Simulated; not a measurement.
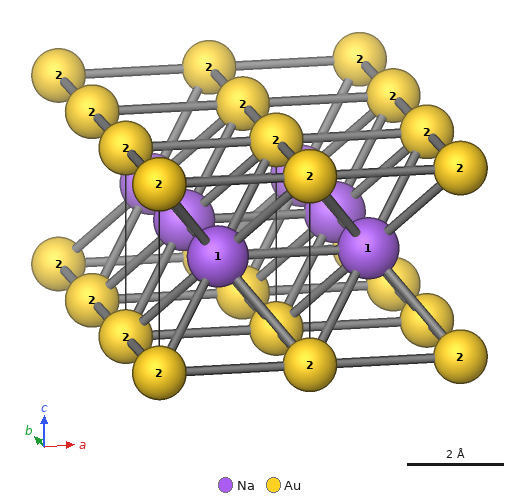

Starting structure of solid NaAu (a generated structure, set up in P4/mmm). The picture is a ball-and-stick view of the cell of the calculation, repeated 2 × 3 × 1 with one cell outlined, seen slightly off an axis.

Case: cell and atoms relaxed tightly for response.

Theory: DFT PBE, scalar-relativistic, plane waves, PAW.

The input:
```yaml
crystal:
  lattice:
    - [2.28171092, -2.2818628789, 0.0]
    - [2.28171092, 2.2818628789, 0.0]
    - [0.0, 0.0, 4.065583177]
  atoms:
    - { symbol: Na, position: [0.5, 0.5, 0.5] }
    - { symbol: Au, position: [0.0, 0.0, 0.0] }
basis:
  ecutwfc: 420
kpoints:
  mp_grid: { grid: [14, 14, 10] }
hamiltonian:
  xc: pbe
scf:
  occupations: { method: fermi_dirac, width: 0.15 }
output:
  forces: true
  stress: true
  eigenvalues: true
relax:
  adjacent_minimum: "off"
  f_tol: 0.001
  max_steps: 60
  cell: { stress_tol: 0.01 }
```

> Predict the outcome.

No atom moves by more than 0.005 Å relative to the cell. Cell: a = b 3.227 → 3.121 Å (−3.3 %), c 4.066 → 4.263 Å (+4.9 %). Volume −1.9 %. Some distances before and after: Au2–Au2 3.227 → 3.121 Å, Na1–Na1 3.227 → 3.121 Å, Na1–Au2 3.056 → 3.068 Å. The space group stays P4/mmm (No. 123). After 6 accepted moves (9 points after the start) the energy has fallen by 0.9 meV per cell of the calculation. All forces vanish by symmetry, so only the cell relaxes. The pressure goes from 0.00 to 0.00 GPa. The line search rejected the trial step at point 4 of the run. At 2 points the geometry stayed and the basis and grid were re-selected for the new cell (energy shift of 0.2 meV per cell of the calculation at most each time).

Final geometry:

```
CELL_PARAMETERS angstrom
2.20714 -2.20729 0.00000
2.20714 2.20729 0.00000
0.00000 0.00000 4.26324
ATOMIC_POSITIONS crystal
Na 0.50000 0.50000 0.50000
Au 0.00000 0.00000 0.00000
```

After the run, drawn alike:

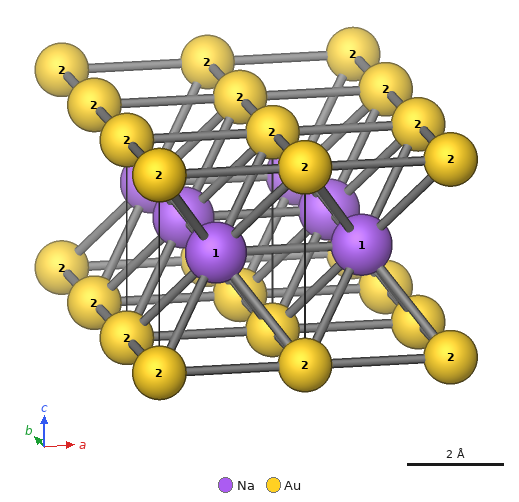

Time and hardware: a run of the PBE cell relaxation behind this (2 atoms in its input) took 64 s of wall time on one thread (processor not recorded). The program was a development build.
